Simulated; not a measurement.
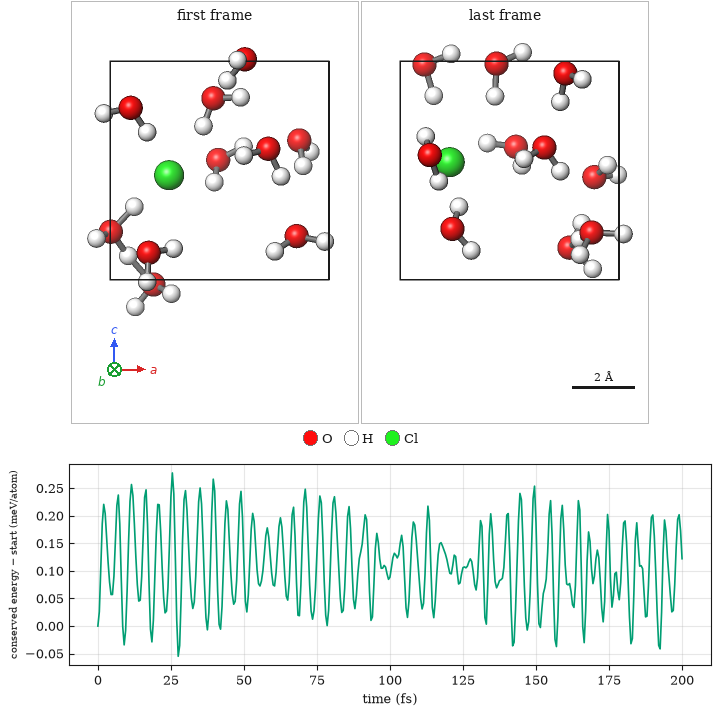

First-principles dynamics of a periodic cell with 10 H2O + 1 HCl at 1.025 g/cm³, 200 fs long. It starts from the last geometry of an earlier run, with fresh velocities. The picture is a ball-and-stick view of the simulation cell, seen along the b axis.

Method: DFT PBEsol, scalar-relativistic, plane waves, PAW. Run with plane-wave cutoff 420 eV; k-point mesh 1 × 1 × 1; Fermi-Dirac smearing 0.02 eV; low-accuracy preset; Nosé-Hoover thermostat (NVT); set temperature 400 K; time step 0.5 fs; thermostat time 200.0 fs.

Input
```yaml
accuracy: low
crystal:
  lattice:
    - [7.054004, 0.0, 0.0]
    - [0.0, 7.054004, 0.0]
    - [0.0, 0.0, 7.054004]
  atoms:
    - { symbol: O, position: [0.61126207, 0.14983985, 0.00487051] }
    - { symbol: H, position: [0.53151005, 0.20294694, -0.09170121] }
    - { symbol: H, position: [0.57811628, 0.01610733, 0.0013812] }
    - { symbol: O, position: [0.17148528, 0.22926558, 0.11984632] }
    - { symbol: H, position: [0.16432823, 0.17807102, -0.01290944] }
    - { symbol: H, position: [0.28541101, 0.29851453, 0.13909971] }
    - { symbol: O, position: [0.489269, 0.95509778, 0.54456805] }
    - { symbol: H, position: [0.60534529, 0.90583877, 0.60537326] }
    - { symbol: H, position: [0.47157287, 0.86346665, 0.44314852] }
    - { symbol: O, position: [0.19265175, 0.84650829, 0.97497269] }
    - { symbol: H, position: [0.11055426, 0.88357623, 0.87224246] }
    - { symbol: H, position: [0.27508729, 0.73278174, 0.93299525] }
    - { symbol: O, position: [0.46761652, 0.55892392, 0.82676182] }
    - { symbol: H, position: [0.59191738, 0.50182335, 0.83106308] }
    - { symbol: H, position: [0.42202359, 0.56439614, 0.69964949] }
    - { symbol: O, position: [0.08909579, 0.11665945, 0.78295093] }
    - { symbol: H, position: [0.16417738, 0.15103678, 0.67163388] }
    - { symbol: H, position: [-0.03338746, 0.18777468, 0.75719298] }
    - { symbol: O, position: [0.86029504, 0.80902708, 0.63383311] }
    - { symbol: H, position: [0.87770804, 0.73512125, 0.51754803] }
    - { symbol: H, position: [0.91058748, 0.92546298, 0.58222989] }
    - { symbol: O, position: [0.71834225, 0.27946124, 0.59568967] }
    - { symbol: H, position: [0.60680747, 0.19655093, 0.56480562] }
    - { symbol: H, position: [0.77653527, 0.31449933, 0.46917236] }
    - { symbol: O, position: [0.9981997, 0.71171858, 0.21625548] }
    - { symbol: H, position: [0.93277711, 0.57975509, 0.18536769] }
    - { symbol: H, position: [1.07781116, 0.79811102, 0.10585378] }
    - { symbol: O, position: [0.84845143, 0.3883847, 0.19614967] }
    - { symbol: H, position: [0.74862034, 0.32246029, 0.12659209] }
    - { symbol: H, position: [0.97696127, 0.31524936, 0.17133662] }
    - { symbol: Cl, position: [0.26492069, 0.57538087, 0.47476079] }
    - { symbol: H, position: [0.10556963, 0.68096613, 0.33073933] }
basis:
  ecutwfc: 420.0
kpoints:
  mp_grid: { grid: [1, 1, 1] }
hamiltonian:
  xc: pbesol
scf:
  occupations: { method: fermi_dirac, width: 0.02 }
  lower_state_search: "off"
md:
  timestep: 0.5
  n_steps: 400
  ensemble: nvt_nose_hoover
  temperature: 400.0
  initial_velocities: maxwell_boltzmann
  seed: 85721
  nose_hoover: { tau: 200.0, chain_length: 1 }
```

Launched with:
```bash
dft run input.yaml --threads 1 --pin off --max-ram 3072MiB --backend cpu --events-out ev --progress --plain --runs-dir out
```

Question: Check the integration.

Answer: The conserved quantity stays between −0.055 and 0.28 meV per atom of its start. A straight-line fit has a slope that amounts to −0.03 meV per atom over 200 fs (under 0.1 % of the mean kinetic energy), and the ripple about it is 1.1 % of the kinetic energy's fluctuation. With a drift under 2 % and a ripple under 7 %, the integration is accurate. Over the second half the temperature averages 435 K (spread ±47 K). The potential energy still changes at the end, so equilibrium isn't shown. The potential energy in the second half lies on average 7.5 meV per atom below the first frame.

Limits of the set-up: the program's low-accuracy preset was used; the periodic images lie only 7.1 Å apart, so the values are limited by the cell's size.

Cost: 8.3 min on 1 thread of Arm Neoverse V2, with other jobs on the host, peak memory 0.4 GiB.
